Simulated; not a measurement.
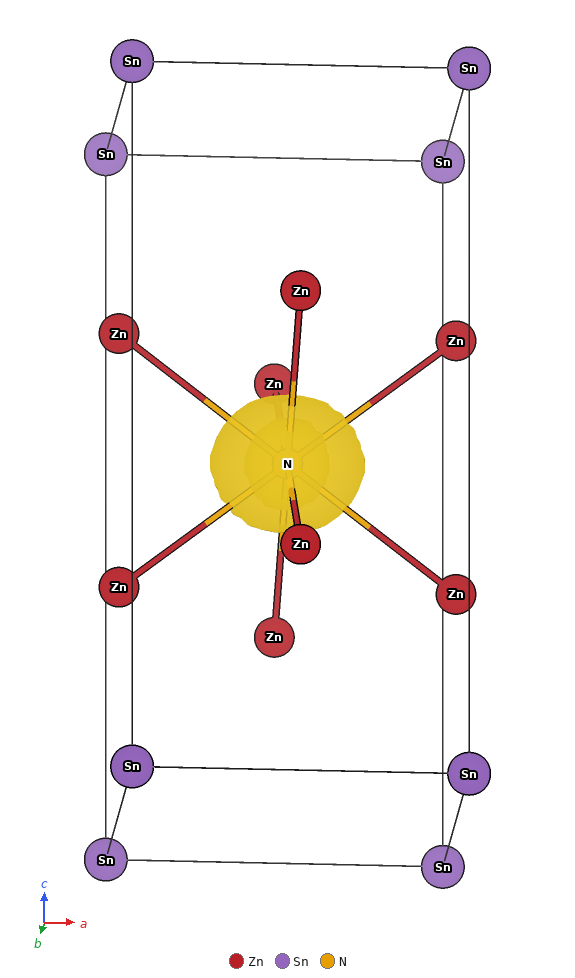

Zn4SnN. Isosurface of the electron localisation function at 0.75 (yellow), seen at an oblique angle. Only the valence region is drawn (cores and ρ < 0.01 e/Å³ removed). Sticks mark near contacts.

Space group P4/mmm; a structure generated by program, which may or may not match a known phase; computed without spin polarisation.

Method: DFT PBE, scalar-relativistic, plane waves, PAW.

In a PAW calculation such maps are meaningful between the atoms, not at the nuclei.

```yaml
crystal:
  lattice:
    - [3.63646, 0.00000, 0.00000]
    - [0.00000, 3.63646, 0.00000]
    - [0.00000, 0.00000, 7.89407]
  atoms:
    - { symbol: Zn, position: [0.50000, 0.00000, 0.67976] }
    - { symbol: Zn, position: [0.00000, 0.50000, 0.32024] }
    - { symbol: Zn, position: [0.50000, 0.00000, 0.32024] }
    - { symbol: Zn, position: [0.00000, 0.50000, 0.67976] }
    - { symbol: Sn, position: [0.00000, 0.00000, 0.00000] }
    - { symbol: N, position: [0.50000, 0.50000, 0.50000] }
```

What do the ELF domains correspond to?

The surface consists of one region wrapped around N (its valence shell), counted in one cell of 6 atoms. Any copies at cell faces, edges or corners count once.

Values along some short contacts:
Zn–N (2.31 Å): the ELF peaks at about 0.80 in the valence shell of N, 0.6 Å from its nucleus, and is about 0.20 at the midpoint; no localised pair shows between them. Zn–Sn (3.11 Å): the ELF is about 0.30 at the midpoint (no shared electron pair shows on this line).

Timing: the PBE cell relaxation behind this (6 atoms in its input) needed 6 min on one thread of Intel Xeon at 2.7 GHz, with a peak memory of 0.6 GiB. Launch command: `dft run input.yaml --threads 1 --pin off --max-ram 2560MiB --backend cpu --events-out ev --progress --plain --runs-dir out`. The host was shared with other jobs. The program was a development build.
